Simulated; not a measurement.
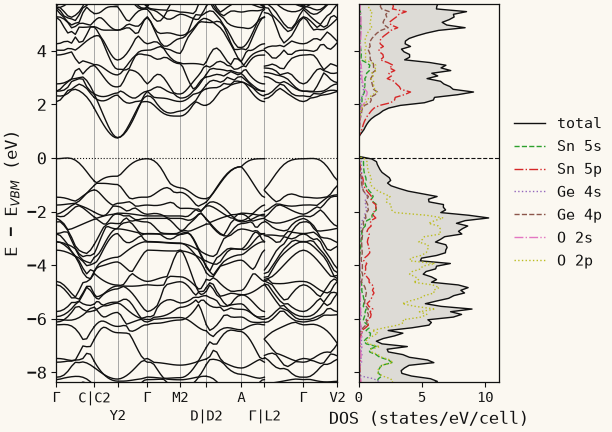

What does this figure show?

Band structure and density of states of Sn$_{2}$GeO$_{3}$, space group C2/m, 12 atoms in the cell. Level of theory: DFT PBE, scalar-relativistic, plane waves, PAW, no spin polarisation, 6×6×4 k mesh. Energies are counted from the top of the valence band. The partial curves are projected on Löwdin-orthogonalised atomic shells.

The bands leave a gap. The gap along this path is 0.74 eV and indirect, from the valence-band top between Γ and C to the conduction-band bottom at Y2; the smallest direct gap is 1.37 eV, between Y2 and Γ. The top valence band spans 1.5 eV and the lowest conduction band 2.1 eV. The direct gaps are 1.43 eV at Y2, 2.13 eV at Γ and 2.68 eV at M2. By projected weight, the top eV of the valence band is O 2p (45 %), Sn 5s (25 %) and Ge 4s (15 %); the bottom eV of the conduction band is Sn 5p (60 %) and Ge 4p (15 %).

The structure is an invented one, so it need not be a known or stable phase.

The PBE single point behind this (12 atoms in its input) took 1.7 min of wall time on 4 threads of Intel Xeon at 2.5 GHz (Skylake/Cascade Lake), with a peak memory of 1.8 GiB. The host was shared, and the program was a development build.
